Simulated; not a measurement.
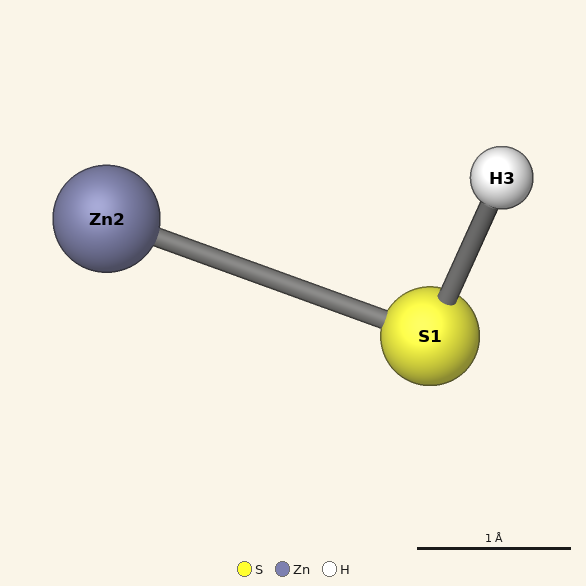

Orthographic view with a scale bar. The species is neutral and a spin doublet. Computed geometry: PBE-D4/def2-SVP optimisation. No frequency run is at hand to confirm it as a minimum.

Write Cartesian coordinates in Å in the frame of the picture: x to the right, y up, z towards the viewer, origin at the mean of the atomic positions.

```xyz
3
HSZn
S    0.55  -0.60  -0.34
Zn  -1.57   0.17  -0.08
H    1.02   0.44   0.42
```

The run behind this (3 atoms in its input) took 4.4 s of wall time on 4 threads (processor not recorded). The program was a development build.
